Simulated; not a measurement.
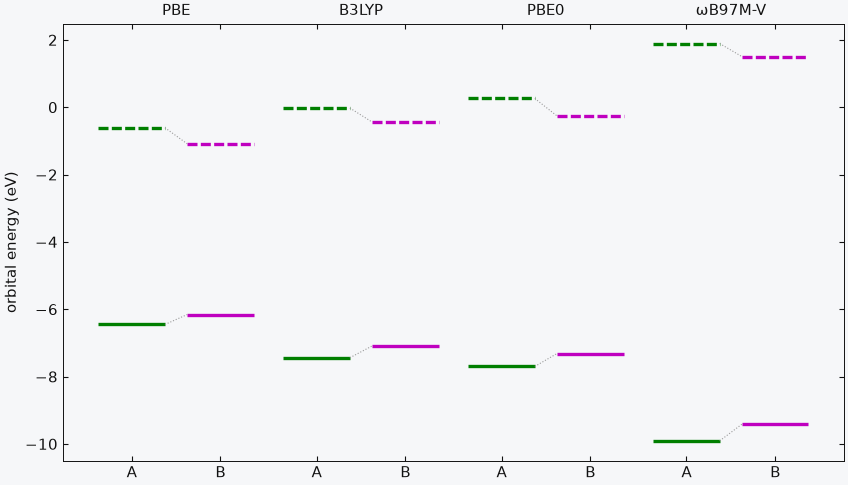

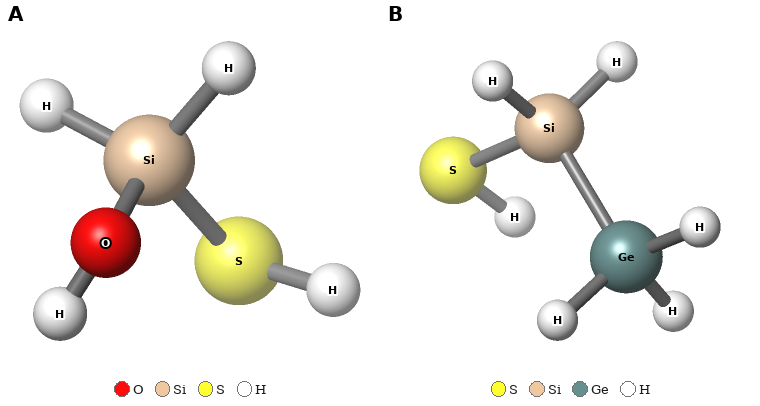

One change: A, SiH₄SO (SMILES O[SiH2]S), becomes B, GeSiH₆S (SMILES S[SiH2][GeH3]). OH on Si is replaced by GeH₃. HOMO (solid) and LUMO (dashed) computed in def2-TZVPP at PBE0-D4/def2-TZVP geometries, both minima by their frequencies, gas phase. Empty levels above zero depend strongly on the basis.

What does the change do to HOMO and LUMO?

Answer. PBE: the HOMO rises by 0.30 eV, the LUMO falls by 0.48 eV, and the separation goes from 5.84 to 5.07 eV. B3LYP: the HOMO rises by 0.35 eV, the LUMO falls by 0.42 eV, and the separation goes from 7.42 to 6.65 eV. PBE0: the HOMO rises by 0.38 eV, the LUMO falls by 0.52 eV, and the separation goes from 7.96 to 7.06 eV. ωB97M-V: the HOMO rises by 0.49 eV, the LUMO falls by 0.39 eV, and the separation goes from 11.80 to 10.92 eV.

Do the functionals agree on the effect?

Answer. They agree on the direction for both levels; the HOMO shift lies between 0.30 and 0.49 eV and the LUMO shift between −0.52 and −0.39 eV, while the separations themselves differ by up to 6.0 eV between functionals.
